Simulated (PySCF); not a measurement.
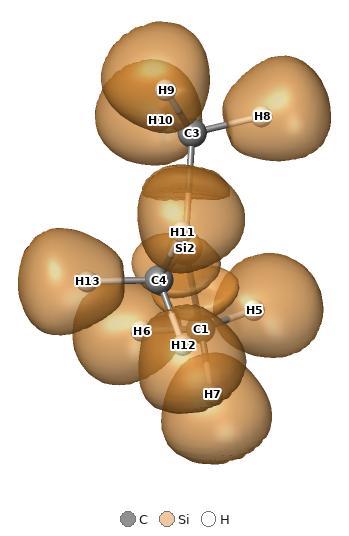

Figure. C3H9Si (SMILES C[Si+](C)C) (charge +1). Isosurface of the ELF at 0.85 (orange), seen at an oblique angle. Core shells and regions of very low density are left out.

Geometry: PBE0-D3(BJ)/def2-SVP.

Theory: DFT single point, gas phase, functional PBE0 (PySCF 2.14.0, density-fitted response routines).

Input file:

```
{"job": {"kind": "sp", "xc": "PBE0", "basis": "ma-def2-TZVP", "d3": "d3bj", "grid": 2}, "charge": 1, "multiplicity": 1}
C     -1.456491     1.093502     0.013043
Si    -0.005754    -0.020045     0.056998
C      1.653819     0.704589     0.313416
C     -0.205021    -1.830592    -0.092127
H     -1.228401     2.017885    -0.543778
H     -1.677705     1.406385     1.052421
H     -2.356417     0.615130    -0.399772
H      1.969693     1.187129    -0.631983
H      2.410544    -0.045930     0.582999
H      1.624949     1.504123     1.072287
H      0.684820    -2.306683    -0.532611
H     -1.110024    -2.113172    -0.650111
H     -0.309740    -2.236735     0.934183
```

Launched as:

```sh
OMP_NUM_THREADS=1 python redox_run.py task.json out
```

Q: What do the ELF domains correspond to?

A: The ELF exceeds this value in three regions between bonded C–Si atoms (shared pairs) and nine regions around hydrogen nuclei. Along the contacts the grid gives the following. C–Si (1.83 Å): the ELF peaks at about 0.95 between the atoms: a shared electron pair. C–H (1.10 Å): the ELF climbs to about 1 towards the hydrogen, as it does in any bond to H: an ordinary covalent bond to hydrogen.

Timing: the PySCF run behind this (13 atoms in its input) took 9.6 s on one thread of Arm Neoverse V1, with a peak memory of 0.61 GiB. The host was shared with other jobs, which can slow a run.
